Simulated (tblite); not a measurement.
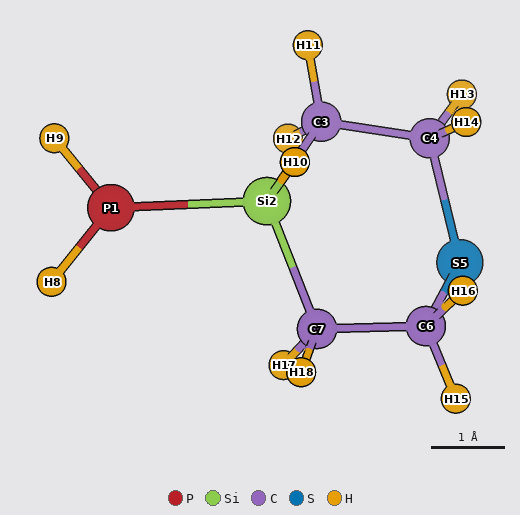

The structure as given in the input (ball-and-stick view, seen at a tilt; atoms are numbered from 1 in the order of the input). Bond lengths as drawn: C–C 1.52 Å, C–H 1.09 Å, C–S 1.82 Å, C–Si 1.90 Å, H–P 1.34 Å, H–Si 1.48 Å and P–Si 2.18 Å.

# Saddle-point search, with input and output: C$_{4}$H$_{11}$PSSi

System: C$_{4}$H$_{11}$PSSi.
Method: GFN2-xTB saddle search (eigenvector following) and harmonic vibrations, gas phase (tblite 0.8.0).

### Input file
```
{"job": {"xc": "GFN2-xTB", "basis": "xTB", "kind": "saddle"}, "charge": 0, "multiplicity": 1}
P      2.213679    -1.803154    -0.580141
Si     0.825713    -0.446225     0.413638
C     -0.912899    -1.216375     0.320471
C     -1.972391    -0.165311     0.600115
S     -1.957440     1.185705    -0.623600
C     -0.397445     2.022042    -0.187901
C      0.825228     1.197262    -0.548265
H      3.333768    -1.470227    -1.244761
H      2.130878    -3.143434    -0.643195
H      1.159466    -0.177337     1.829260
H     -1.023142    -2.031395     1.037650
H     -1.082874    -1.637579    -0.671376
H     -2.977208    -0.584817     0.530435
H     -1.846957     0.283174     1.587154
H     -0.426451     2.959710    -0.745523
H     -0.431140     2.246418     0.879313
H      0.816164     1.002771    -1.621605
H      1.723053     1.778771    -0.331667
```

The first line tells a small driver script what to run in tblite; the rest is the geometry in Å.

Command:
```bash
OMP_NUM_THREADS=1 python <driver script> task.json out
```

### Output
```
step      E/eV     max force
  0    -588.15804   0.1926
  1    -588.15661   0.0122
  2    -588.15661   0.0010
lowest wavenumbers (cm-1): -759.1 26.2 60.3 144.9 186.1 196.2
```

### Trajectory as extended XYZ (Å, eV, eV/Å), 3 frames, from step=0 to step=2
```
18
Properties=species:S:1:pos:R:3:forces:R:3 step=0 energy=-588.15804
P     2.2137   -1.8032   -0.5801   -0.0970   0.0110  -0.1660
Si    0.8257   -0.4462    0.4136    0.0170   0.0080   0.0530
C    -0.9129   -1.2164    0.3205   -0.0100   0.0070  -0.0050
C    -1.9724   -0.1653    0.6001    0.0010   0.0120  -0.0100
S    -1.9574    1.1857   -0.6236    0.0030  -0.0020   0.0070
C    -0.3974    2.0220   -0.1879   -0.0140  -0.0120   0.0070
C     0.8252    1.1973   -0.5483   -0.0150   0.0020  -0.0030
H     3.3338   -1.4702   -1.2448    0.0550   0.0160   0.0570
H     2.1309   -3.1434   -0.6432    0.0240  -0.0260   0.0720
H     1.1595   -0.1773    1.8293    0.0050  -0.0040  -0.0040
H    -1.0231   -2.0314    1.0376    0.0140   0.0080   0.0020
H    -1.0829   -1.6376   -0.6714   -0.0140  -0.0030  -0.0020
H    -2.9772   -0.5848    0.5304    0.0120   0.0030   0.0070
H    -1.8470    0.2832    1.5872    0.0050  -0.0050  -0.0120
H    -0.4265    2.9597   -0.7455    0.0120  -0.0180   0.0140
H    -0.4311    2.2464    0.8793   -0.0060   0.0030   0.0000
H     0.8162    1.0028   -1.6216    0.0170   0.0130  -0.0070
H     1.7231    1.7788   -0.3317   -0.0080  -0.0120  -0.0090
18
Properties=species:S:1:pos:R:3:forces:R:3 step=1 energy=-588.15661
P     2.2380   -1.8106   -0.5523   -0.0080   0.0070   0.0060
Si    0.8213   -0.4489    0.3956    0.0060  -0.0050  -0.0040
C    -0.9193   -1.2147    0.3053   -0.0030   0.0010  -0.0010
C    -1.9717   -0.1614    0.6032    0.0000  -0.0010   0.0010
S    -1.9665    1.1956   -0.6128    0.0020  -0.0010   0.0020
C    -0.4002    2.0211   -0.1822    0.0010   0.0000   0.0000
C     0.8167    1.1963   -0.5623   -0.0020   0.0020  -0.0010
H     3.3521   -1.4724   -1.2248    0.0010  -0.0010  -0.0010
H     2.1416   -3.1500   -0.6224    0.0010   0.0000  -0.0010
H     1.1565   -0.1810    1.8107    0.0000   0.0000   0.0000
H    -1.0224   -2.0330    1.0197    0.0000   0.0010  -0.0010
H    -1.1031   -1.6299   -0.6867    0.0000   0.0010   0.0030
H    -2.9784   -0.5774    0.5467    0.0030   0.0000   0.0000
H    -1.8302    0.2817    1.5903    0.0000  -0.0020  -0.0040
H    -0.4277    2.9650   -0.7281    0.0010  -0.0020   0.0010
H    -0.4245    2.2339    0.8877    0.0000  -0.0010  -0.0040
H     0.7996    1.0124   -1.6376    0.0000   0.0010   0.0030
H     1.7182    1.7732   -0.3500   -0.0010   0.0000   0.0000
18
Properties=species:S:1:pos:R:3:forces:R:3 step=2 energy=-588.15661
P     2.2375   -1.8103   -0.5523    0.0000   0.0010   0.0000
Si    0.8213   -0.4491    0.3957    0.0000   0.0000   0.0000
C    -0.9195   -1.2147    0.3055    0.0000   0.0000   0.0000
C    -1.9717   -0.1613    0.6031    0.0000   0.0000   0.0000
S    -1.9662    1.1954   -0.6130    0.0000   0.0000   0.0000
C    -0.4000    2.0209   -0.1822    0.0000   0.0000   0.0000
C     0.8169    1.1963   -0.5622    0.0000   0.0000   0.0000
H     3.3511   -1.4718   -1.2258    0.0000   0.0000   0.0000
H     2.1425   -3.1498   -0.6223    0.0000   0.0000   0.0000
H     1.1562   -0.1810    1.8108    0.0000   0.0000   0.0000
H    -1.0226   -2.0328    1.0201    0.0000   0.0000   0.0000
H    -1.1032   -1.6302   -0.6863    0.0000   0.0000   0.0000
H    -2.9783   -0.5774    0.5466    0.0000   0.0000   0.0000
H    -1.8303    0.2818    1.5900    0.0000   0.0000   0.0000
H    -0.4273    2.9648   -0.7281    0.0000   0.0000   0.0000
H    -0.4245    2.2337    0.8876    0.0000   0.0000   0.0000
H     0.7999    1.0124   -1.6374    0.0000   0.0000   0.0000
H     1.7183    1.7731   -0.3496    0.0000   0.0000   0.0000
```

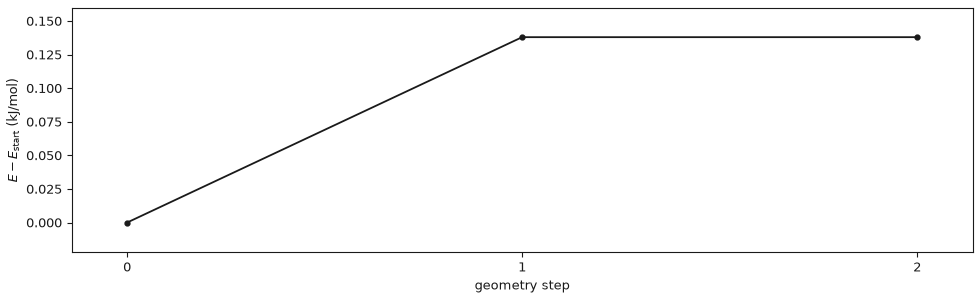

Progress of the saddle-point search, step by step (steps are counted from 0).

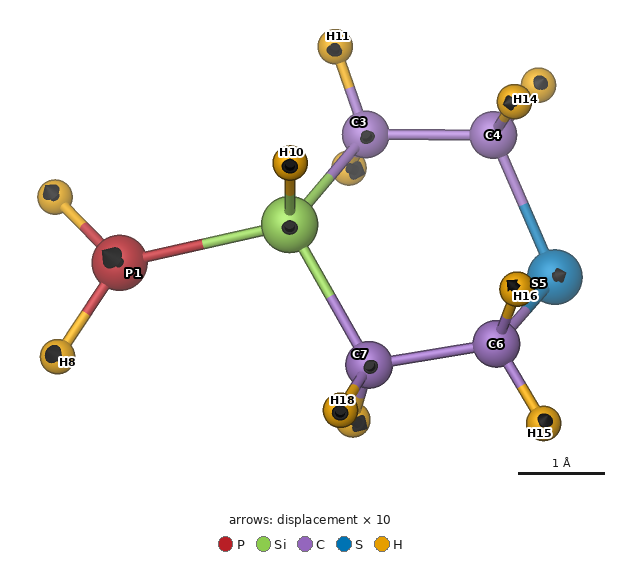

The starting structure with the displacements as black arrows, magnified 10 times (ball-and-stick view, seen at a tilt). The two geometries are laid on each other by the best rigid fit. The atom that moves furthest after the best rigid fit is P1 (0.037 Å). By element the largest moves are P 0.037 Å, H 0.026 Å, Si 0.019 Å, S 0.017 Å, C 0.016 Å. Over 2 geometry steps the energy rises by 0.14 kJ/mol. Largest force component: 0.17 eV/Å at the start, 0.001 eV/Å at the end. (Atoms are counted from 1 in the order of the input.)

### Summary

| quantity | value |
| --- | --- |
| outcome | converged |
| total energy | −588.1566 eV |
| point group | Cs |
| hardware | 1 CPU thread, shared host |
| wall time | 2.5 s |
| peak memory | 0.19 GiB |

Hardware used: one thread of Arm Neoverse V2. The machine was shared with other jobs.
